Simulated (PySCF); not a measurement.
System: C$_{3}$H$_{10}$FNSi$_{2}$ (SMILES FC[C@H]1C[SiH2]N[SiH2]1).

The calculation's input:

```
{"job": {"kind": "nmr", "xc": "PBE0", "basis": "pcSseg-1", "pop": false}, "charge": 0, "multiplicity": 1}
F      2.724500     1.242400    -0.567200
C      2.125000     0.020500    -0.346100
C      0.622500     0.121900    -0.527900
C     -0.053500    -1.223400    -0.248000
Si    -1.907500    -0.917500     0.049500
N     -1.733600     0.689900     0.675100
Si    -0.185200     1.463500     0.567000
H      2.385000    -0.268600     0.677900
H      2.586600    -0.680900    -1.052000
H      0.437800     0.387000    -1.573800
H      0.383800    -1.656500     0.654100
H      0.142700    -1.929600    -1.055900
H     -2.697500    -0.935100    -1.187900
H     -2.491100    -1.809000     1.055400
H     -2.513900     1.172100     1.083900
H      0.452700     1.573400     1.883300
H     -0.285500     2.762000    -0.097000
```

Launched as:

```sh
OMP_NUM_THREADS=1 python probes_run.py task.json out
```

Geometry: GFN2-xTB, NEB image 0 of 0 to 8.

Computed with PBE0/pcSseg-1, SCF density, gas phase, non-relativistic in PySCF 2.14.0.

### What will maps of the electron density and electron localisation function show?

Si–N (1.73 Å): ρ at the midpoint is about 1 e/Å³; the ELF peaks at about 0.90 between the atoms, as expected for a shared but strongly polarised pair.
C–Si (1.91 Å): ρ is about 0.92 e/Å³ halfway; the ELF peaks at about 0.95 between the atoms, as expected for localised, covalent bonding.
N–H (1.00 Å): ρ at the midpoint is about 2.8 e/Å³; the ELF climbs to about 1 towards the hydrogen, as it does in any bond to H; an ordinary covalent bond to hydrogen.

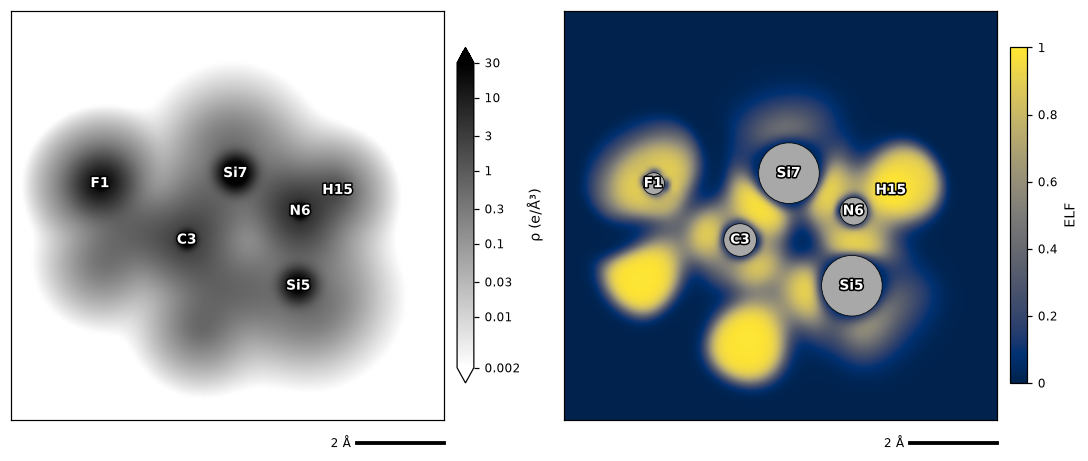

Computed electron density and electron localisation function on the plane of atoms C3, Si7 and N6, in this order. Grey discs cover the atomic cores in the ELF map. 

Time and hardware: the PBE0/pcSseg-1 NMR shielding run behind this (17 atoms in its input) took 99 s of wall time on one thread of AMD EPYC, with a peak memory of 0.83 GiB. The host was shared with other jobs, which can slow a run.
